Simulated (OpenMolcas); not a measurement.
## O2: excited-state calculation (part 1 of 2)

System: O2.
Method: CASPT2/pc-1 (OpenMolcas 26.06).

The geometry is that of the parent species in another charge or spin state. The geometry comes from this level: PBE0-D4/def2-TZVP.

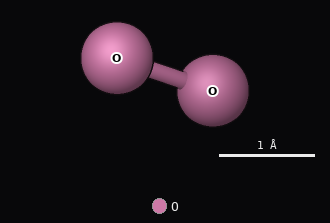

Fig. 1: The input geometry (ball-and-stick view, seen at a tilt). Bond lengths as drawn: O–O 1.19 Å.

Input file:
```
* O2 CASPT2
&GATEWAY
COORD
2
angstrom
O        0.509550      -0.164850       0.262450
O       -0.509550       0.164850      -0.262450
BASIS=pc-1
GROUP=NoSym
&SEWARD
&RASSCF
FILEORB=$CurrDir/step2.RasOrb
SPIN=1
NACTEL=8 0 0
INACTIVE=4
RAS2=8
ORBLISTING=Nothing
&CASPT2
IMAGINARY=0.2
&RASSI
NROFJOBIPHS=1 all
IPHNAMES
JOBMIX
EJOB
```

Launch command:
```bash
export MOLCAS_MEM=1860
pymolcas step4.inp > step4.log
```

The program's output:
```
--- Start Module: gateway ---

                                              &GATEWAY

                       available to each process: 1.9 GB of memory, 1 thread

++    Symmetry information:
      ---------------------

                    Character Table for C1

                             E
                    a        1  x, y, xy, Rz, z, xz, Ry, yz, Rx, I
--

++    Basis set information:
      ----------------------

      Basis set label: O.PC-1.........

      Electronic valence basis set:
      ------------------
      Associated Effective Charge   8.000000 au
      Associated Actual Charge      8.000000 au
      Nuclear Model: Point charge

      Shell  nPrim  nBasis  Cartesian Spherical Contaminant
         s       7       3        X
         p       4       2        X
         d       1       1                 X
--

++    Molecular structure info:
      -------------------------

                    ************************************************
                    **** Cartesian Coordinates / bohr, angstrom ****
                    ************************************************

     Center  Label                x              y              z                     x              y              z
        1      O1               0.962910      -0.311521       0.495959              0.509550      -0.164850       0.262450
        2      O2              -0.962910       0.311521      -0.495959             -0.509550       0.164850      -0.262450
--

            Nuclear Potential Energy             28.39299305 au

--- Stop Module: gateway /rc=_RC_ALL_IS_WELL_ ---

--- Start Module: seward ---

                                              &SEWARD

                       available to each process: 1.9 GB of memory, 1 thread

               SEWARD will generate:
                  Multipole Moment integrals up to order  2
                  Kinetic Energy integrals
                  Nuclear Attraction integrals (point charge)
                  One-Electron Hamiltonian integrals
                  Velocity integrals
                  Orbital angular momentum around ( -0.0000   0.0000   0.0000 )
                  Velocity quadrupole around ( -0.0000   0.0000   0.0000 )
                  Two-Electron Repulsion integrals

                   Integrals are discarded if absolute value <: 1.00E-14
                   Integral cutoff threshold is set to       <: 1.00E-16

            Nuclear Potential Energy             28.39299305 au

      Basis set specifications :
      Symmetry species         a
      Basis functions           28

--- Stop Module: seward /rc=_RC_ALL_IS_WELL_ ---

--- Start Module: rasscf ---

                                              &RASSCF

                       available to each process: 1.9 GB of memory, 1 thread

      Header of the ONEINT file:
      --------------------------

      OrdInt status: non-squared

      Cartesian coordinates in angstrom:
      -----------------------------------------------------
      No.  Label        X            Y            Z
      -----------------------------------------------------
       1   O1         0.50955000  -0.16485000   0.26245000
       2   O2        -0.50955000   0.16485000  -0.26245000
      -----------------------------------------------------
      Nuclear repulsion energy =   28.39299305

++    Wave function specifications:
      -----------------------------

      Number of closed shell electrons           8
      Number of electrons in active shells       8
      Max number of holes in RAS1 space          0
      Max nr of electrons in RAS3 space          0
      Number of inactive orbitals                4
      Number of active orbitals                  8
      Number of secondary orbitals              16
      Spin quantum number                      0.0
      State symmetry                             1
--

++    Orbital specifications:
      -----------------------

      Symmetry species                           1
                                                 a
      Frozen orbitals                            0
      Inactive orbitals                          4
      Active orbitals                            8
      RAS1 orbitals                              0
      RAS2 orbitals                              8
      RAS3 orbitals                              0
      Secondary orbitals                        16
      Deleted orbitals                           0
      Number of basis functions                 28
--

++    CI expansion specifications:
      ----------------------------

      Number of CSFs                          1764
      Number of spin combinations             2485
      Number of determinants                  4900
      Number of root(s) required                 1
      Root chosen for geometry opt.              1
      CI root used                               1

      highest root included in the CI            1
      max. size of the explicit Hamiltonian    200
--

++    Optimization specifications:
      ----------------------------

      RASSCF algorithm: Conventional
      Maximum number of macro iterations       200
      Maximum number of SX iterations          100
      Threshold for RASSCF energy            1.000E-08
      Threshold for max MO rotation          1.000E-01
      Threshold for max BLB element          1.000E-04
      Level shift parameter                  5.000E-01
      Make Quasi-Newton update
--

      The MO-coefficients are taken from the file:
      step2.RasOrb
      Title: RASSCF average (pseudo-natural) orbitals

      Total molecular charge    0.00

      ************************************************************************************************************************
      *                                            Wave function control section                                             *
      ************************************************************************************************************************

                                         RASSCF iterations: Energy and convergence statistics
                                         ----------------------------------------------------

          iter iter root      energy       change     param      element    value   shift minimum  type update hh:mm:ss
 Nr of preliminary CI iterations:   4
        1   1    7    1  -149.63483167    0.00E+00  -3.40E-02    6  14 1 -4.60E-02*  0.00   0.00    SX    NO    0:00:00
        2   4    7    1  -149.63781718   -2.99E-03*  2.13E-02    6  20 1  1.44E-02*  0.00   0.00    SX    NO    0:00:00
        3   1    7    1  -149.63826561   -4.48E-04* -5.86E-03    8  17 1 -2.28E-03*  0.00   0.00    SX    NO    0:00:00
        4   5    7    1  -149.63847203   -2.06E-04*  1.43E-02    8  17 1 -7.75E-03*  0.00   0.00    SX    NO    0:00:00
        5   5    6    1  -149.63866698   -1.95E-04*  2.01E-02    8  17 1 -5.31E-03*  0.00   2.50    LS   YES    0:00:00
        6   5    7    1  -149.63883014   -1.63E-04*  2.05E-02    6  14 1  2.83E-03*  0.00   2.09    LS   YES    0:00:00
        7   5    7    1  -149.63888262   -5.25E-05* -5.99E-02    6  14 1  5.86E-03*  0.00   0.98    QN   YES    0:00:00
        8   5    7    1  -149.63901491   -1.32E-04* -7.10E-02    6  14 1  2.52E-03*  0.00   2.50    LS   YES    0:00:00
        9   5    7    1  -149.63928210   -2.67E-04* -8.11E-02   11  16 1  1.67E-03*  0.00   2.50    LS   YES    0:00:00
       10   5    7    1  -149.63973556   -4.53E-04*  5.24E-01*   6  14 1 -6.29E-03*  0.00   2.50    LS   YES    0:00:00
       11   6   10    1  -149.64649990   -6.76E-03*  4.61E-01*  11  16 1  7.55E-03*  0.00   0.00    SX    NO    0:00:00
       12   5   10    1  -149.65378647   -7.29E-03*  2.49E-01*   9  16 1  1.18E-02*  0.00   1.40    QN   YES    0:00:00
       13   4   10    1  -149.65552888   -1.74E-03* -3.94E-02    7  22 1 -4.17E-03*  0.00   1.06    QN   YES    0:00:00
       14   4    9    1  -149.65578521   -2.56E-04* -4.24E-02    9  14 1  3.17E-03*  0.00   2.23    LS   YES    0:00:00
       15   5    9    1  -149.65591195   -1.27E-04*  3.22E-02    9  14 1  2.73E-03*  0.00   1.30    QN   YES    0:00:00
       16   4    8    1  -149.65598235   -7.04E-05*  1.45E-02    7  22 1  9.50E-04*  0.00   1.47    LS   YES    0:00:00
       17   4    8    1  -149.65599044   -8.08E-06*  6.01E-03    9  13 1 -9.95E-04*  0.00   1.04    QN   YES    0:00:00
       18   4    7    1  -149.65599879   -8.35E-06*  3.54E-03    9  13 1 -4.56E-04*  0.00   1.60    LS   YES    0:00:00
       19   4    7    1  -149.65600015   -1.36E-06* -1.28E-03    7  22 1 -5.90E-04*  0.00   1.01    QN   YES    0:00:00
       20   3    6    1  -149.65600067   -5.24E-07* -1.32E-03    7  15 1 -1.44E-04*  0.00   1.54    QN   YES    0:00:00
       21   3    7    1  -149.65600095   -2.81E-07* -2.77E-03    7  22 1  1.69E-04*  0.00   1.97    QN   YES    0:00:00
       22   4    7    1  -149.65600136   -4.07E-07* -6.83E-03    7  22 1  3.74E-04*  0.00   2.49    QN   YES    0:00:00
       23   5    8    1  -149.65600219   -8.32E-07* -1.06E-02    7  22 1  5.52E-04*  0.00   2.04    QN   YES    0:00:00
       24   5    7    1  -149.65600328   -1.09E-06* -1.09E-02    7  15 1  6.21E-04*  0.00   1.82    QN   YES    0:00:00
       25   5    7    1  -149.65600427   -9.94E-07* -5.46E-03    7  15 1  4.08E-04*  0.00   1.61    QN   YES    0:00:00
       26   4    6    1  -149.65600480   -5.31E-07* -8.65E-04    3   8 1  1.59E-04*  0.00   1.44    QN   YES    0:00:00
       27   4    6    1  -149.65600495   -1.43E-07*  3.29E-04    7  22 1 -7.87E-05   0.00   1.32    QN   YES    0:00:00
       28   3    6    1  -149.65600498   -3.25E-08*  1.93E-04    7  15 1 -6.52E-05   0.00   1.53    QN   YES    0:00:00
       29   3    5    1  -149.65600499   -1.13E-08* -1.84E-04    7  15 1 -2.32E-05   0.00   1.28    QN   YES    0:00:00
       30   1    5    1  -149.65600499   -1.24E-09  -1.96E-04    3   8 1 -3.71E-06   0.00   0.91    QN   YES    0:00:00
      Convergence after 30 iterations
       31   1    5    1  -149.65600499    1.16E-11  -1.96E-04    7  15 1  5.22E-06   0.00   0.91    QN   YES    0:00:00

      ************************************************************************************************************************
                                                      Wave function printout:
                       occupation of active orbitals, and spin coupling of open shells (u,d: Spin up or down)
      ************************************************************************************************************************

      Note: transformation to natural orbitals
      has been made, which may change the order of the CSFs.

      printout of CI-coefficients larger than  0.05 for root  1
      energy=    -149.656005
      conf/sym  11111111     Coeff  Weight
             1  22220000  -0.13572 0.01842
            18  22202000   0.94962 0.90177
            44  2u2du00d  -0.06531 0.00426
            88  20222000  -0.19577 0.03833
           294  ud2u2d00   0.09063 0.00821
           374  uu2d2d00   0.07893 0.00623
           654  02202200  -0.07798 0.00608

      Natural orbitals and occupation numbers for root  1
      sym 1:   1.963543   1.897381   1.990642   0.140915   1.945034   0.037675   0.009330   0.015480

      ************************************************************************************************************************
      *                                                    Final results                                                     *
      ************************************************************************************************************************

++    Final optimization conditions:
      ------------------------------

      Average CI energy                            -149.65600499
      RASSCF energy for state  1                   -149.65600499
      Super-CI energy                                -0.00000000
      RASSCF energy change                            0.00000000
      Max change in MO coefficients               2.228E-04
      Max non-diagonal density matrix element    -1.963E-04
      Maximum BLB matrix element                  5.224E-06
      (orbital pair   7,  15 in symmetry   1)
      Norm of electronic gradient            8.860E-06
--

      Final state energy(ies):
      ------------------------

::    RASSCF root number  1 Total energy:   -149.65600499
      Von Neumann Entropy (Root   1) =  0.61199
```

A run of the OpenMolcas calculation behind this (2 atoms in its input) took 3.9 s of wall time on one thread of Arm Neoverse V2. The host was shared with other jobs, which can slow a run.
